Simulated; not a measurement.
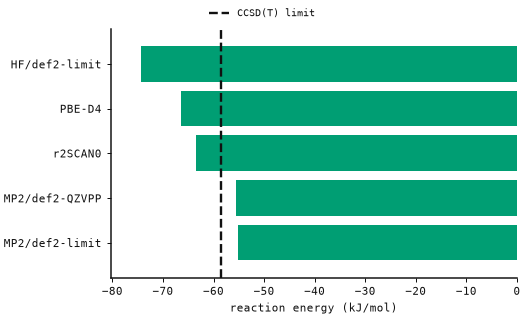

Electronic reaction energy of CH₅GeNO (C[O][Ge][NH2]) [singlet] + HF (F) → CH₃FGeO (C[O][Ge][F]) [singlet] + NH₃ (N) (SMILES in brackets) at several levels (functionals in def2-TZVPP unless a basis is named), isolated molecules at PBE0-D4 triple-zeta geometries, minima by their frequencies, no zero-point or thermal terms. The line is frozen-core CCSD(T) at the basis limit (MP2 extrapolated from triple and quadruple zeta, plus CCSD(T) less MP2 in a smaller set). No dispersion term is added to r2SCAN0. The distance of MP2/def2-QZVPP to the limit includes basis error.

Which level comes closest to the line (CCSD(T) limit), and which misses most?

Answer. Closest MP2/def2-QZVPP (−55.6 kJ/mol), against −58.6 kJ/mol; farthest HF/def2-limit (−74.4 kJ/mol).

Give the values.

Answer.
```tsv
level	kJ/mol	less CCSD(T) limit
HF/def2-limit	−74.4	−15.9
PBE-D4	−66.5	−7.9
r2SCAN0	−63.5	−5.0
MP2/def2-QZVPP	−55.6	2.9
MP2/def2-limit	−55.1	3.5
CCSD(T) limit	−58.6	0.0
```

Note: no scalar relativity up to krypton; outer-core shells are correlated without core-valence functions, which makes the correlated values less sure; one conformer of each flexible molecule.
